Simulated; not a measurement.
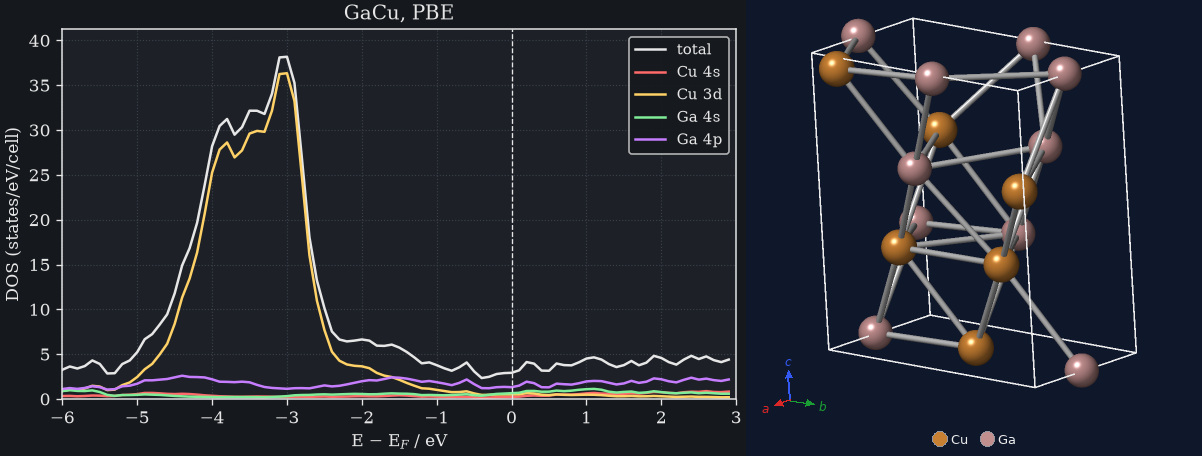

Density of states, beside the structure. Energies are counted from the Fermi level. The partial curves are projected on Löwdin-orthogonalised atomic shells.

The input:

```
crystal:
  lattice:
    - [-3.879473, -3.143013, 0.154685]
    - [-0.631441, 3.646404, 4.333412]
    - [-4.026002, 3.442808, -3.547222]
  atoms:
    - { symbol: Cu, position: [0.0099076498, 0.1142340062, 0.0402795418] }
    - { symbol: Cu, position: [0.3583261404, 0.1920191484, 0.6723377151] }
    - { symbol: Cu, position: [0.6620279352, 0.2694809217, 0.3023493707] }
    - { symbol: Cu, position: [0.4777328205, 0.4797638228, 0.988404354] }
    - { symbol: Cu, position: [0.3504950041, 0.6926480653, 0.6660198499] }
    - { symbol: Cu, position: [0.169324129, 0.8946056679, 0.3731539204] }
    - { symbol: Ga, position: [0.4608600339, 0.0004661493, 0.9965246549] }
    - { symbol: Ga, position: [0.8324836659, 0.043589194, 0.6635145511] }
    - { symbol: Ga, position: [0.1889388128, 0.3766573753, 0.363963631] }
    - { symbol: Ga, position: [0.0051904056, 0.5804790129, 0.0136789811] }
    - { symbol: Ga, position: [0.8103328356, 0.5510577275, 0.6333343166] }
    - { symbol: Ga, position: [0.6570044745, 0.785754703, 0.2914148199] }
basis:
  ecutwfc: 420
kpoints:
  mp_grid: { grid: [7, 7, 5] }
hamiltonian:
  xc: pbe
scf:
  occupations: { method: gaussian, width: 0.1 }
  n_extra_bands: 8
output:
  forces: true
  stress: true
  eigenvalues: true
  populations: true
  dos:
    method: { smearing: { sigma: 0.1, scheme: gaussian } }
    projected: true
    de: 0.02
  write_density: true
  write_potential: true
  elf: true
  volumetric_format: npy
```

Launched with:
```bash
dft run input.yaml --threads 4 --pin off --max-ram 9216MiB --backend cpu --events-out ev --progress --plain --runs-dir out
```

Q: Metal or insulator, and how many states lie at the Fermi level?

A: It is a metal. The density of states at the Fermi level is about 3.2 per eV and cell (mean within 0.25 eV), or 0.27 per atom.

Q: Which states dominate at the Fermi level?

A: By projected weight, the states within 0.3 eV of the Fermi level are Ga 4p (50 %), Ga 4s (25 %) and Cu 3d (20 %).

Q: Where is the centre of the Cu 3d band?

A: Over the range shown, the centre of the Cu 3d weight lies 3.3 eV below the Fermi level, and the shell is essentially full.

The PBE single point behind this (12 atoms in its input) needed 58 s on 4 threads of Intel Xeon 6975P-C (Granite Rapids), with a peak memory of 1.9 GiB. The host was shared, and the program was a development build.
